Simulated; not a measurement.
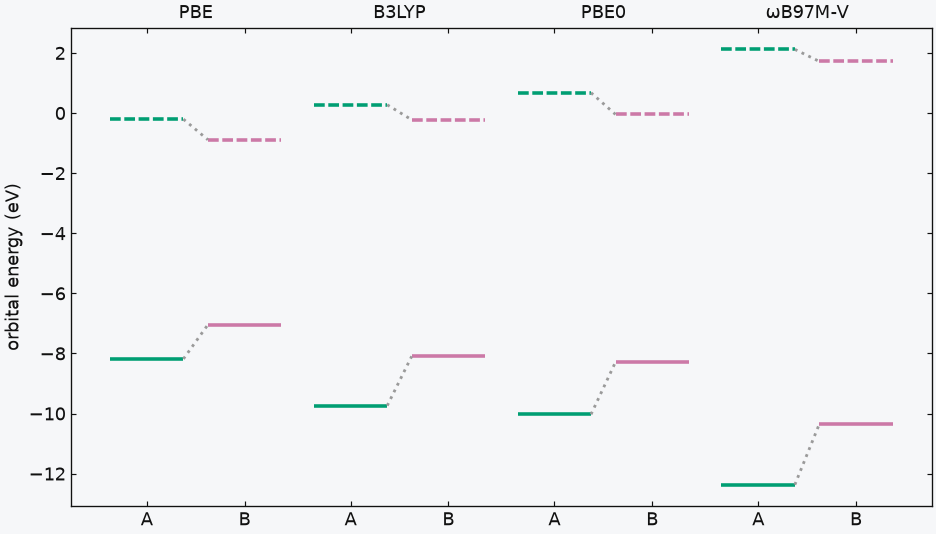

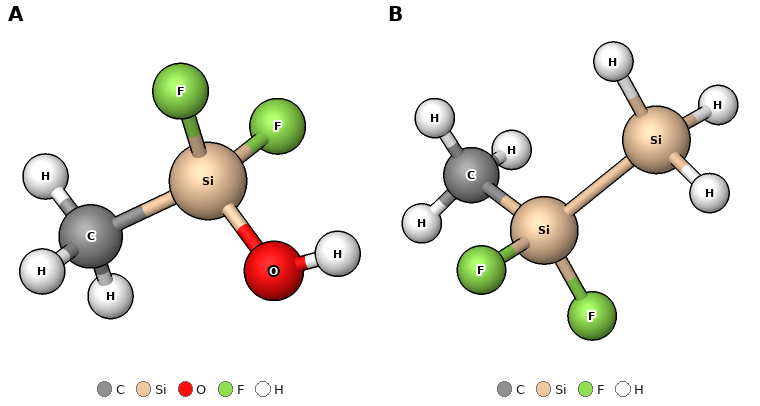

One change: A, CH₄F₂OSi (SMILES C[Si](O)(F)F), becomes B, CH₆F₂Si₂ (SMILES C[Si](F)(F)[SiH3]). OH on Si is replaced by SiH₃. HOMO (solid) and LUMO (dashed) computed in def2-TZVPP at PBE0-D4/def2-TZVP geometries, both minima by their frequencies, gas phase. Empty levels above zero depend strongly on the basis.

What does the change do to HOMO and LUMO?

PBE: the HOMO rises by 1.14 eV, the LUMO falls by 0.69 eV, and the separation goes from 7.98 to 6.16 eV. B3LYP: the HOMO rises by 1.64 eV, the LUMO falls by 0.50 eV, and the separation goes from 10.01 to 7.87 eV. PBE0: the HOMO rises by 1.74 eV, the LUMO falls by 0.72 eV, and the separation goes from 10.70 to 8.24 eV. ωB97M-V: the HOMO rises by 2.02 eV, the LUMO falls by 0.40 eV, and the separation goes from 14.49 to 12.07 eV.

Do the functionals agree on the effect?

They agree on the direction for both levels; the HOMO shift lies between 1.14 and 2.02 eV and the LUMO shift between −0.72 and −0.40 eV, while the separations themselves differ by up to 6.5 eV between functionals.
